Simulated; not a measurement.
# SrTe: single-point calculation

The run: single-point calculation of SrTe (Fm-3m, 2 atoms in the cell). Method and program: DFT, RPBE, plane waves, PAW, no spin polarisation.

The structure was built on a prototype by a generator; it need not be a known phase.

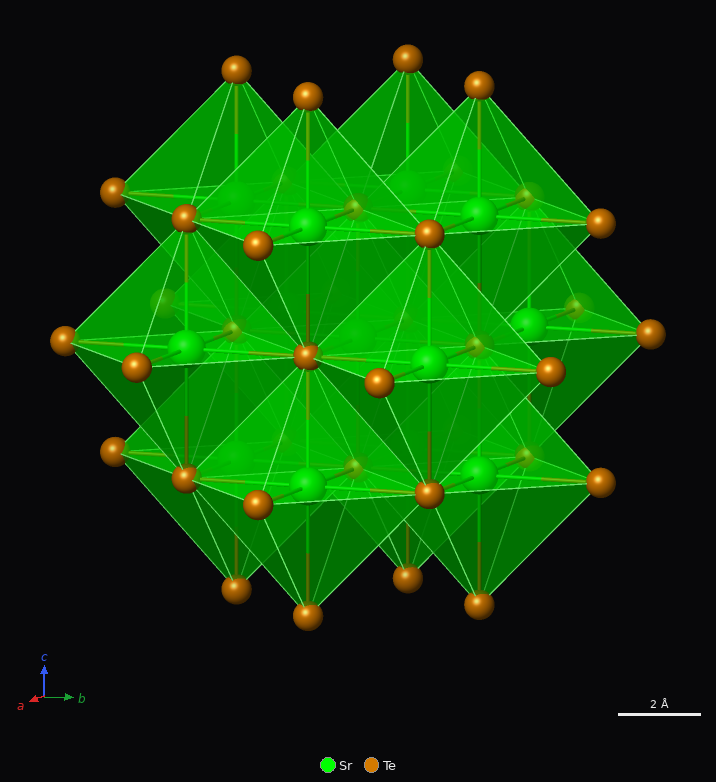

Figure 1. The structure as given in the input (polyhedral view of the cell 4 times as large as that of the calculation, set on its symmetry axes, seen slightly off an axis; polyhedra are completed across the faces of the cell).

**Key numbers**

```tsv
quantity	value
outcome	converged
space group (tolerance 0.01 Å)	Fm-3m (225)
electrons treated	26
free energy	−10543.1420 eV
Fermi energy	8.600 eV
gap on the k-point mesh	1.57 eV
pressure	6.26 GPa
largest force (length of the vector)	under 0.001 eV/Å
hardware	4 threads of AMD EPYC (Zen 5), 32 GiB of memory available, shared host
wall time	4.9 s (CPU time 19 s)
peak memory	0.89 GiB
```

Settings chosen away from the usual ones: crystal.symmetry = {"detect": false}, hamiltonian.xc = "rpbe", scf.occupations.method = "fermi_dirac", scf.occupations.width = 0.01. The cell is under a pressure of 6.3 GPa at this level, so it is not at its equilibrium volume.

**Input**
```yaml
crystal:
  lattice:
    - [0.0, 3.2349999084, 3.2349999084]
    - [3.2349999084, 0.0, 3.2349999084]
    - [3.2349999084, 3.2349999084, 0.0]
  atoms:
    - { symbol: Sr, position: [0.5, 0.5, 0.5] }
    - { symbol: Te, position: [0.0, 0.0, 0.0] }
  symmetry: { detect: false }
basis:
  ecutwfc: 420
  ecutrho_ratio: 4
kpoints:
  mp_grid: { grid: [10, 10, 10] }
hamiltonian:
  xc: rpbe
scf:
  occupations: { method: fermi_dirac, width: 0.01 }
output:
  forces: true
  stress: true
  write_density: true
  write_potential: true
  elf: true
  volumetric_format: npy
```

Launched with:
```bash
dft run input.yaml --threads 4 --pin off --max-ram 9216MiB --backend cpu --events-out ev --progress --plain --runs-dir out
```

**The program's output**
```
Engine: dft, x86_64-unknown-linux-gnu
Pseudopotentials: kind: paw
Pseudopotential: Sr, paw, valence charge 10, recommended cutoff 420 eV (normal), Sr.paw
Pseudopotential: Te, paw, valence charge 16, recommended cutoff 420 eV (normal), Te.paw
Functional definition: RPBE
  parameter kappa = 0.804
  parameter beta = 0.06672455060314922
  exchange = rpbe_x(kappa = kappa, mu = beta*pi^2/3)
  correlation = pbe_c(beta = beta)
Crystal: 2 atoms, lattice volume = 67.710 Å³
Basis set: ecut = 420 eV, 1363 PW (Γ), exchange–correlation on 64×64×64 points (8 copies of the dense FFT grid, shifted against one another)
Bands: 17, of which v1, the nominal top of the filled ones, is band 13 counted from 1 (12 counted from 0)
Symmetry: 1 space group operations
k-points: 504 of 1000 (time reversal used)
Non-local potential: Sr, projectors of the file, l = 0: 3, l = 1: 2, l = 2: 2
Non-local potential: Te, projectors of the file, l = 0: 2, l = 1: 2, l = 2: 2, l = 3: 2
PAW form: soft (Blöchl's): semilocal exchange-correlation on the pseudo side does not see the compensation charge
PAW frozen core: Sr, regenerated for the run's functional, and the local potential with it (the file was generated under x = pbe(κ = 0.804, μ = 0.2195149727645171), c = pbe(β = 0.06672455060314922))
PAW frozen core: Te, regenerated for the run's functional, and the local potential with it (the file was generated under x = pbe(κ = 0.804, μ = 0.2195149727645171), c = pbe(β = 0.06672455060314922))
PAW one-centre angular grid: Sr, 110 points (default); XC on 64 Gauss nodes
PAW one-centre angular grid: Te, 590 points (default); XC on 64 Gauss nodes
Initial density: superposition of atomic densities (neutral atoms: chi_scale 0, normalization atom), corrected by the library's trained network
Initial wavefunctions: pseudopotential atomic-orbital guess
Functional: x = rpbe, c = pbe(β = 0.06672455060314922)
SCF iter   1: F=—  HF=-10543.140829 eV  |F-HF|=—  |Δ(HF+E_count)|=         —  Δρ=1.45e-3  dr2=7.41e-4  ethr=1.77e-3  ⟨swp⟩=9.7  Hψ=57718  notcnv=0
preconditioner: auto → none  [insulator: Δε(μ)=1.568 eV  Ē_g=13.802 eV  σ=0.010 eV  W_gap=1.00  n_scr=14 (ndim 8)  ℏωp=16.9 eV  f_vac=0.000  D(μ)=0.00/eV (n_scr^D=0)  ε∞_Penn≈2.5]
SCF iter   2: F=—  HF=-10543.141853 eV  |F-HF|=—  |Δ(HF+E_count)|=   1.02e-3  Δρ=8.39e-4  dr2=2.22e-4  ethr=2.85e-6  ⟨swp⟩=3.1  Hψ=25568  notcnv=0
SCF iter   3: F=—  HF=-10543.141969 eV  |F-HF|=—  |Δ(HF+E_count)|=   1.16e-4  Δρ=3.87e-4  dr2=4.21e-5  ethr=8.52e-7  ⟨swp⟩=2.0  Hψ=12100  notcnv=0
SCF iter   4: F=—  HF=-10543.142021 eV  |F-HF|=—  |Δ(HF+E_count)|=   5.16e-5  Δρ=4.22e-5  dr2=2.57e-6  ethr=1.62e-7  ⟨swp⟩=2.1  Hψ=12024  notcnv=0
iter 5 did not close the SCF: its close was put off for the readings that it lacked (scf_convergence_deferred on its scf_iter line)
SCF iter   5: F=-10543.142020 eV  HF=-10543.142020 eV  |F-HF|=2.84e-9  |Δ(HF+E_count)|=   7.86e-7  Δρ=7.71e-6  dr2=3.49e-8  ethr=9.88e-9  ⟨swp⟩=2.0  Hψ=10579  notcnv=0
SCF iter   6: F=-10543.142020 eV  HF=-10543.142020 eV  |F-HF|=9.08e-10  |Δ(HF+E_count)|=   1.84e-8  Δρ=1.66e-6  dr2=1.08e-9  ethr=1.34e-10  ⟨swp⟩=8.1  Hψ=62222  notcnv=0
SCF 1 converged in 6 iterations: F = -10543.142020 eV  dr2 = 1.08e-9
  greatest PAW one-centre occupation: 0.997 electrons in one spin orbital (limit 2), on the Te atom at site 1 (counted from 0), in its partial waves of l = 2
```

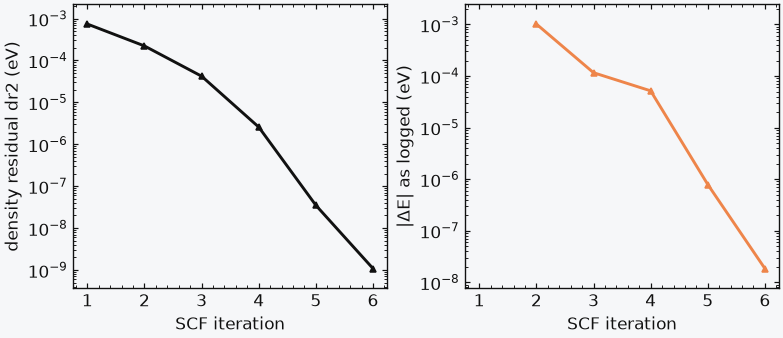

Figure 2. Convergence of the self-consistent field: density residual dr2 and size of the energy change against the SCF iteration. The residual falls at every step.

```
SCF converged after 6 iterations
Free energy (F): -10543.142020 eV
Harris-Foulkes:  -10543.142020 eV  (|F-HF|=9.08e-10)
Internal energy: -10543.142020 eV  (E = F + TS)
E sigma→0 (E₀):  -10543.142020 eV
Fermi energy:    8.600303 eV
--- Per-component energies (eV) ---
  E_band       = -345.253869
  E_kinetic    = 428.797538
  E_local      = -1994.720516  (includes V_loc(G=0)·N_el)
  E_nonlocal   = -109.595740
  E_hartree    = 1009.688804
  E_xc         = -300.211813
  E_vxc        = -268.719470  (∫ρ·V_xc dr)
  E_paw        = -7372.618336  (= ΣΔE_a)
  E_vpaw       = -420.392450  (= ΣTr[D̂ρ^β])
  E_aug_tail   = -0.000158  (compensation charges beyond the density's cutoff)
  E_ewald      = -2204.375935
  E_core_change = -0.105864  (= ΣΔE_core)
  E_smearing   = -0.000000  (= −TS)
  E_closure    = -0.000000  (closes the sum)
  Σ components = -10543.142020   (vs F -10543.142020, Δ=0.00e0)
--- Forces (eV/Å), atoms counted from 1 ---
  atom   1  Sr     0.00000036     0.00000010     0.00000019
  atom   2  Te     0.00000048     0.00000016     0.00000036
  max |Σ_I F_I| component: 8.42e-7 eV/Å
--- Stress (GPa, compression-positive) ---
        6.262996       0.000000       0.000000
        0.000000       6.262996       0.000000
        0.000000       0.000000       6.262997
  P = ⅓ Tr σ = 6.2630 GPa (62.630 kbar)
--- Band table (eV; the first three rows and the last of 504) ---
  k-point 0: bands = ["-27.4034", "-27.4034", "-27.3893", "-27.3893", "-27.3893", "-26.6305", "-8.6520", "-8.6520", "-8.6520", "-2.4068", "7.8154", "7.8154", "7.8154", "11.1014", "11.1014", "11.1014", "11.2489"]
  k-point 1: bands = ["-27.4034", "-27.4034", "-27.3892", "-27.3892", "-27.3892", "-26.6298", "-8.6714", "-8.6525", "-8.6525", "-2.3361", "7.3247", "7.6359", "7.6359", "11.0968", "11.2527", "11.2527", "11.8120"]
  k-point 2: bands = ["-27.4034", "-27.4034", "-27.3892", "-27.3891", "-27.3891", "-26.6280", "-8.7209", "-8.6538", "-8.6538", "-2.1451", "6.3987", "7.2530", "7.2530", "11.1036", "11.6405", "11.6405", "12.9363"]
  k-point 503: bands = ["-27.4035", "-27.4035", "-27.3890", "-27.3888", "-27.3888", "-26.6234", "-8.8439", "-8.6572", "-8.6572", "-1.5864", "4.7194", "6.5416", "6.5416", "11.8682", "13.2667", "13.4122", "13.4122"]
```

**File rho_z.tsv**
```
# z_ang	rho[e/angstrom^3]
# format = dft-planar-average/11
# lattice	0.000000000	3.234999908	3.234999908
# lattice	3.234999908	0.000000000	3.234999908
# lattice	3.234999908	3.234999908	0.000000000
# sites	2
# site	38	3.234999908	3.234999908	3.234999908
# site	52	0.000000000	0.000000000	0.000000000
0.000000	8.597769e-1
0.142968	8.197006e-1
0.285936	7.112764e-1
0.428904	5.651561e-1
0.571873	4.188980e-1
0.714841	3.031780e-1
0.857809	2.315312e-1
1.000777	1.987580e-1
1.143745	1.914399e-1
1.286713	2.018475e-1
1.429681	2.287220e-1
1.572650	2.680244e-1
1.715618	3.100973e-1
1.858586	3.441356e-1
2.001554	3.638572e-1
2.144522	3.711241e-1
2.287490	3.724278e-1
2.430459	3.711241e-1
2.573427	3.638572e-1
2.716395	3.441356e-1
2.859363	3.100973e-1
3.002331	2.680244e-1
3.145299	2.287220e-1
3.288267	2.018474e-1
3.431236	1.914399e-1
3.574204	1.987580e-1
3.717172	2.315312e-1
3.860140	3.031780e-1
4.003108	4.188980e-1
4.146076	5.651561e-1
4.289044	7.112764e-1
4.432013	8.197006e-1
```

**File v_z.tsv**
```
# z_ang	v_es[eV]	v_tot[eV]
# format = dft-planar-average/11
# xc	rpbe
# density_cutoff_ev	1680
# datasets	Sr=:simpson_from_first_knot:soft:shift=354034	Te=:simpson_from_first_knot:soft:shift=610361
# lattice	0.000000000	3.234999908	3.234999908
# lattice	3.234999908	0.000000000	3.234999908
# lattice	3.234999908	3.234999908	0.000000000
# sites	2
# site	38	3.234999908	3.234999908	3.234999908
# site	52	0.000000000	0.000000000	0.000000000
0.000000	9.857128e0	2.110461e-1
0.142968	9.604895e0	5.158083e-3
0.285936	8.933886e0	-5.248878e-1
0.428904	8.061497e0	-1.186056e0
0.571873	7.237345e0	-1.762347e0
0.714841	6.655878e0	-2.078193e0
0.857809	6.400651e0	-2.104465e0
1.000777	6.443125e0	-1.926579e0
1.143745	6.590617e0	-1.739737e0
1.286713	6.462341e0	-1.902274e0
1.429681	5.708813e0	-2.736293e0
1.572650	4.296960e0	-4.249587e0
1.715618	2.438513e0	-6.220107e0
1.858586	4.425004e-1	-8.335835e0
2.001554	-1.323147e0	-1.021822e1
2.144522	-2.530784e0	-1.151287e1
2.287490	-2.958460e0	-1.197220e1
2.430459	-2.530784e0	-1.151287e1
2.573427	-1.323147e0	-1.021822e1
2.716395	4.425003e-1	-8.335835e0
2.859363	2.438513e0	-6.220107e0
3.002331	4.296960e0	-4.249588e0
3.145299	5.708813e0	-2.736293e0
3.288267	6.462341e0	-1.902274e0
3.431236	6.590616e0	-1.739738e0
3.574204	6.443124e0	-1.926579e0
3.717172	6.400650e0	-2.104465e0
3.860140	6.655877e0	-2.078194e0
4.003108	7.237345e0	-1.762347e0
4.146076	8.061497e0	-1.186056e0
4.289044	8.933886e0	-5.248879e-1
4.432013	9.604895e0	5.158023e-3
```

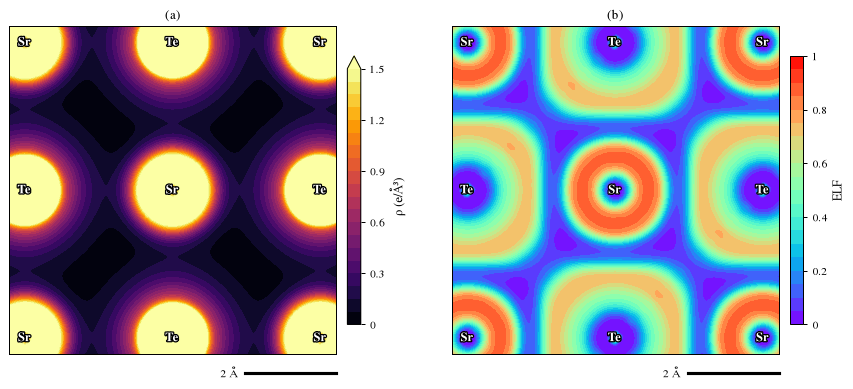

Figure 3. (a) valence charge density (pseudo); (b) ELF on the (001) plane of the conventional cell. Atoms in the plane: Sr and Te. Sr–Te (3.23 Å): ρ at the midpoint is about 0.17 e/Å³, with its minimum of 0.15 e/Å³ about 1.5 Å from Sr; the ELF peaks at about 0.70 in the valence shell of Te, 1.3 Å from its nucleus, and drops to about 0.10 between the two atoms, as expected for two separate closed shells. Away from the nuclei the density in this plane falls to 0.05 e/Å³ at its lowest. The strong features right at Sr lie inside the PAW spheres (semicore, d or f shells) and say nothing about bonding. The fields are those of the smooth PAW valence density.

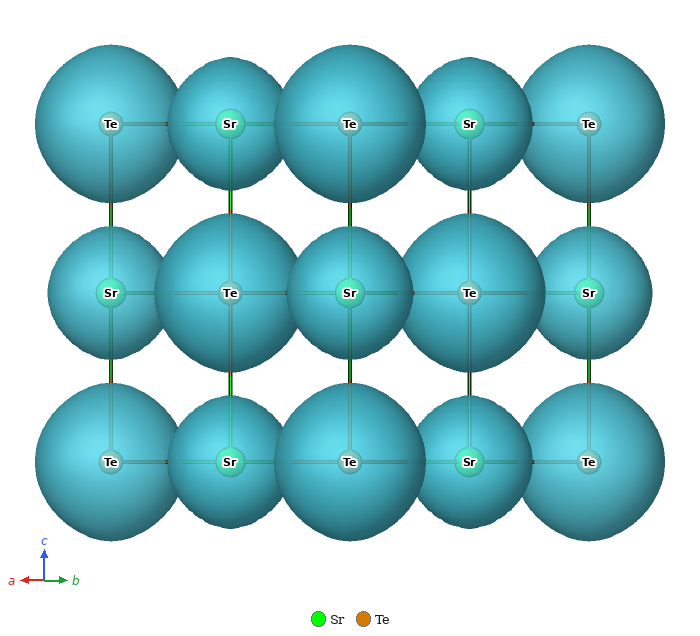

Figure 4. Isosurface of the valence pseudo-density at 0.2 e/Å³ (cyan), seen along [110]. Sticks mark near contacts. The outline is the cell set on symmetry axes. At this value the density breaks into separate islands; it holds about 85 % of the electrons treated as valence (semicore included). It is pinched off along the Sr–Te (3.23 Å) contacts. On the grid the lowest density along these lines, outside the cores, is 0.15 e/Å³ (Sr–Te, 3.23 Å).
